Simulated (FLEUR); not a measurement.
# 1 ML Cr on Rh(001), 1 substrate layers: one coupling from two orders, and a test

Can a spin model with one coupling foretell the energy of a further order of 1 ML Cr on Rh(001), 1 substrate layers?

Main program and level: FLEUR MaX-R8.1; PBE; all-electron FLAPW film, Dirac cores, scalar-relativistic bands.

## (1) Set-up

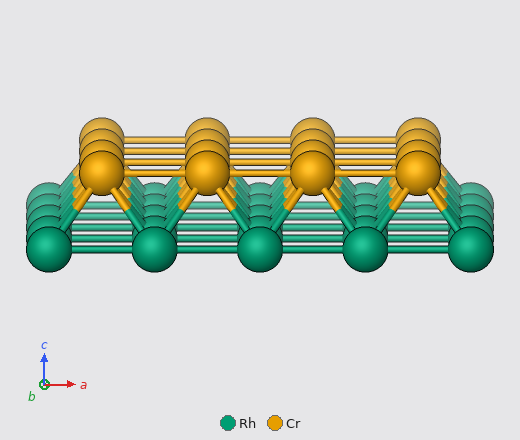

The cell as given, nearly edge on (rhodium teal, chromium orange). 4×4×1 cells are drawn. Some periodic images of atoms are drawn too.

The cell holds 2 atoms: 1 Rh and 1 Cr. Cell: a = 2.684 Å, b = 2.684 Å, c = 15.809 Å, α = 90.0°, β = 90.0°, γ = 90.0°. Pseudomorphic film on a typed substrate lattice, hard-sphere layer spacings, unrelaxed. Vacuum lies along c.

## (2) The parallel order

All energies count from this run.

inpgen writes inp.xml from crystal.txt; cutoffs, mixing, functional, smearing and local orbitals are then set in the file. The k list default-1 (kpts.xml, not shown) is a Γ-centred 10×10×1 mesh; where the ranks do not divide the number of points, some are split in two of half the weight.

Contents of inp.xml:

```
<?xml version="1.0" encoding="UTF-8" standalone="no"?>
<fleurInput fleurInputVersion="0.39">
   <comment>
      CrRh
   </comment>
   <calculationSetup>
      <cutoffs Kmax="3.6" Gmax="10.8" GmaxXC="10.8" numbands="0"/>
      <scfLoop itmax="120" minDistance="0.00002" maxIterBroyd="15" imix="Anderson" alpha="0.03" precondParam="0.0" spinf="2.0" sdNocoIR="T"/>
      <coreElectrons ctail="T" frcor="F" kcrel="0" coretail_lmax="0"/>
      <xcFunctional name="pbe" relativisticCorrections="F"/>
      <magnetism jspins="2"/>
      <soc l_soc="F" theta="0.0" phi="0.0" spav="F"/>
      <expertModes spex="0" secvar="F"/>
      <geometryOptimization l_f="F" forcealpha="1.0" forcemix="BFGS" epsdisp="0.00001" epsforce="0.00001"/>
      <ldaU l_linMix="F" mixParam="0.05" spinf="1.0"/>
   </calculationSetup>
   <cell>
      <bzIntegration valenceElectrons="29.0" mode="hist" fermiSmearingEnergy="0.00110248">
         <kPointListSelection listName="default-1"/>
         <xi:include xmlns:xi="http://www.w3.org/2001/XInclude" href="kpts.xml"> </xi:include>
      </bzIntegration>
      <xi:include xmlns:xi="http://www.w3.org/2001/XInclude" href="sym.xml"> </xi:include>
      <filmLattice scale="1.0" dVac="8.92" dTilda="11.42">
         <bravaisMatrixFilm>
            <row-1>    5.0719587780120392     0.0000000000000000</row-1>
            <row-2>    0.0000000000000000     5.0719587780120392</row-2>
         </bravaisMatrixFilm>
         <vacuumEnergyParameters vacuum="1" spinUp="-.25" spinDown="-.25"/>
         <vacuumEnergyParameters vacuum="2" spinUp="-.25" spinDown="-.25"/>
      </filmLattice>
   </cell>
   <atomSpecies>
      <species name="Rhodium (Rh)" element="Rh" atomicNumber="45">
         <mtSphere radius="2.35" gridPoints="777" logIncrement="0.016"/>
         <atomicCutoffs lmax="8" lnonsphr="6"/>
         <electronConfig flipSpins="F">
            <coreConfig>(1s1/2) (2s1/2) (2p1/2) (2p3/2) (3s1/2) (3p1/2) (3p3/2) (4s1/2) (3d3/2) (3d5/2)</coreConfig>
            <valenceConfig>(4p1/2) (4p3/2) (5s1/2) (4d3/2) (4d5/2)</valenceConfig>
            <stateOccupation state="(5s1/2)" spinUp="0.500000" spinDown="0.500000"/>
            <stateOccupation state="(4d3/2)" spinUp="1.600000" spinDown="1.600000"/>
            <stateOccupation state="(4d5/2)" spinUp="2.400000" spinDown="2.400000"/>
         </electronConfig>
         <energyParameters s="5" p="5" d="4" f="4"/>
         <lo type="SCLO" l="1" n="4" eDeriv="0"/>
      </species>
      <species name="Chromium (2.500" element="Cr" atomicNumber="24">
         <mtSphere radius="2.35" gridPoints="777" logIncrement="0.016"/>
         <atomicCutoffs lmax="8" lnonsphr="6"/>
         <electronConfig flipSpins="F">
            <coreConfig>(1s1/2) (2s1/2) (2p1/2) (2p3/2)</coreConfig>
            <valenceConfig>(3s1/2) (3p1/2) (3p3/2) (4s1/2) (3d3/2) (3d5/2)</valenceConfig>
            <stateOccupation state="(4s1/2)" spinUp="0.5" spinDown="0.5"/>
            <stateOccupation state="(3d3/2)" spinUp="1.0" spinDown="1.0"/>
            <stateOccupation state="(3d5/2)" spinUp="2.75" spinDown="0.25"/>
         </electronConfig>
         <energyParameters s="4" p="4" d="3" f="4"/>
         <lo type="SCLO" l="0" n="3" eDeriv="0"/>
         <lo type="SCLO" l="1" n="3" eDeriv="0"/>
      </species>
   </atomSpecies>
   <atomGroups>
      <atomGroup species="Rhodium (Rh)">
         <filmPos label="                   1">.0000000000 .0000000000 -1.7093837303</filmPos>
         <force calculate="T" relaxXYZ="TTT"/>
      </atomGroup>
      <atomGroup species="Chromium (2.500">
         <filmPos label="                   2">1.000/2.000 1.000/2.000 1.7093837303</filmPos>
         <force calculate="T" relaxXYZ="TTT"/>
      </atomGroup>
   </atomGroups>
   <output dos="F" band="F" slice="F">
      <bandDOS minEnergy="-.5*Htr" maxEnergy="0.5*Htr" sigma="0.015" storeEVData="T"/>
      <plotting iplot="0" polar="F">
         <plot TwoD="T" vec1="  1.0  0.0  0.0" vec2="  0.0  1.0  0.0" vec3="  0.0  0.0  1.0" zero="  0.0  0.0 -0.5" file="plot"/>
      </plotting>
      <moessbauerParams electricFieldGradient="F" isomerShift="F" coreHyperfine="F" valenceHyperfine="F"/>
   </output>
</fleurInput>
```

Contents of crystal.txt:

```
CrRh
&input film=T cartesian=F /
2.68396500000  0.00000000000  0.00000000000
0.00000000000  2.68396500000  0.00000000000
0.00000000000  0.00000000000  1.00000000000
1.8897261246
1.0 1.0 1.0

2
45 0.00000000000  0.00000000000  -1.70938373032
24 0.50000000000  0.50000000000  1.70938373032 : 2.500

&kpt div1=10 div2=10 div3=1 gamma=T /
```

Launch:

```sh
OMP_NUM_THREADS=1 inpgen -f crystal.txt > inpgen.log  # inp.xml is then edited as shown
OMP_NUM_THREADS=1 mpirun -n 4 fleur_MPI > fleur.log
```

The program printed:

```text
Welcome to FLEUR        (www.flapw.de)
      MaX-Release 8.1          (www.max-centre.eu)

 ========== k-point set info ==========
 Selected k-point list: default-1
 k-point list type: mesh
 0 x 0 x 0
 Number of k points: 24

 [... set-up left out ...]
 Iteration:     1   Distance:      31.80577622 me/bohr^3
 Iteration:     2   Distance:      21.71933189 me/bohr^3
 Iteration:     3   Distance:      17.16074711 me/bohr^3
 Iteration:     4   Distance:      12.94926312 me/bohr^3
 Iteration:     5   Distance:       6.49998908 me/bohr^3
[...]
<sumOfEigenvalues value="    -3500.2312774235">
               <coreElectrons value="-3469.9268348168"/>
               <valenceElectrons value="-30.3044426067"/>
            </sumOfEigenvalues>
         [... left out ...]
            <freeEnergy value="-5836.0689938843"/>
            <extrapolationTo0K value="-5836.0688792071"/>
         </totalEnergy>
         <densityConvergence units="me/bohr^3">
            <chargeDensity spin="1" distance="0.0000099086"/>
            <chargeDensity spin="2" distance="0.0000110093"/>
            <overallChargeDensity distance="0.0000122651"/>
            <spinDensity distance="0.0000169805"/>
         </densityConvergence>
      </iteration>
```

Elapsed: 40 s, on 4 MPI ranks of AMD EPYC 9R45, shared host; peak memory 0.29 GiB.

Spin moment in the muffin-tin sphere by atom:

| atom | spin moment in the muffin-tin sphere (μB) |
| --- | --- |
| Rh1 | -0.02 |
| Cr2 | 3.25 |

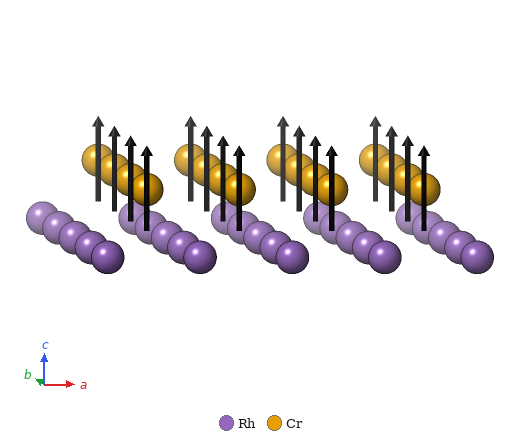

Spin moment in the muffin-tin sphere as arrows, the longest 3.25 μB. Up and down stand for the sign. Arrows give size and sign along the axis of quantisation, drawn up and down the page. 4×4×1 cells are drawn. Some periodic images of atoms are drawn too.

Numbers from this step:

```yaml
free_energy: -158807.5276 eV
program_s_band_gap_on_this_mesh_in_a_metal_only_a_level_spacing: 0.02973 eV
magnetization: 3.805 μB
final_state: ferromagnetic
```

After 51 cycles the largest moment stands at 3.25 μB.

## (3) The orders used for the fit

The other orders were run with the same settings, on meshes that hold the same points. Free energies are divided by the number of Cr atoms; q is in fractions of the reciprocal vectors of the first run's cell.

| order | atoms | mesh | free energy (eV) | eV per Cr | largest moment (μB) |
| --- | --- | --- | --- | --- | --- |
| F + | 2 | 10×10×1 | -158807.5276 | -158807.5276 | 3.25 |
| AF q=(1/2,1/2,0) +- | 4 | 5×10×1 | -317615.4705 | -158807.7353 | 2.83 |

## (4) Counting neighbours

With E = −Σ J e_i·e_j over ordered pairs of unit vectors, turning a neighbour from parallel to opposed costs 2J a Cr atom. So an order lies 2 Σ n J over the parallel one, n being the opposed neighbours in each shell.

```csv
shell,distance (Å),neighbours,"opposed in AF q=(1/2,1/2,0) +-","opposed in AF q=(0,1/2,0) +-"
J1,2.68,4,4,2
J2,3.80,4,0,4
```

Only J1 is kept.

## (5) Solving

```
2 × 4 × J1 = -207.7 meV    (AF q=(1/2,1/2,0) +-)
J1 = -25.96 meV
```

## (6) The test

The couplings now give the orders that were left out:

```
2 × 2 × (-25.96) = -103.8 meV    (AF q=(0,1/2,0) +-)
```

The runs themselves:

```
            order  atoms    mesh  free energy (eV)     eV per Cr  largest moment (μB)  over the parallel order (meV)  foretold (meV)
AF q=(0,1/2,0) +-      4  10×5×1      -317615.4962  -158807.7481                 3.04                         -220.5          -103.8
```

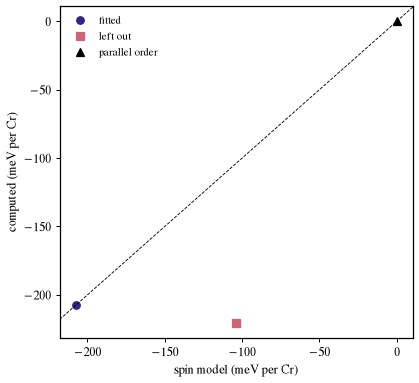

Computed energies of the orders against the model; the dashed line marks agreement.

## (7) One more shell

One try is to add the next shell, though changing moments can also cause the miss. Both differences then fix both couplings, and no order is left for a test.

```
2 × 4 × J1 = -207.7 meV    (AF q=(1/2,1/2,0) +-)
2 × 2 × J1 + 2 × 4 × J2 = -220.5 meV    (AF q=(0,1/2,0) +-)
J1 = -25.96 meV
J2 = -14.58 meV
```

## (8) Outcome

```
effective coupling of the reversed pairs, counted on J1 (Cr–Cr at 2.68 Å) : -26.0 meV
largest miss on the orders left out                                       : 117 meV
J1 with two shells                                                        : -26.0 meV
J2 with two shells                                                        : -14.6 meV
```

In words: The model misses the order left out by 117 meV, 53 % of the largest distance from the parallel order, so it fails: these couplings alone don't describe the crystal. With the next shell added the couplings are J1 = -25.96 and J2 = -14.58 meV, untested. The largest moments of the orders differ by 13 % of the greatest. One difference fixes one number: it sums all reversed shells and need not be the coupling of the nearest one, even in sign. With one substrate layer the cell is a free-standing, unrelaxed film and no surface.

[Logs and program files are shortened in this print: banners, set-up blocks, solver, clock and traceback lines can be left out without a mark of their own.]

[Logs are printed without paths, hosts, clocks, repeated set-up lines and the standing remarks that a program may print on its own settings, such as how far it seeks lower states.]

[Hosts, paths, dates, database ids (printed as entryN), source tags and the programs' standing remarks are cut or masked in the printed files.]

[Where a cell is said to come from a database of computed structures, the database is the Materials Project.]
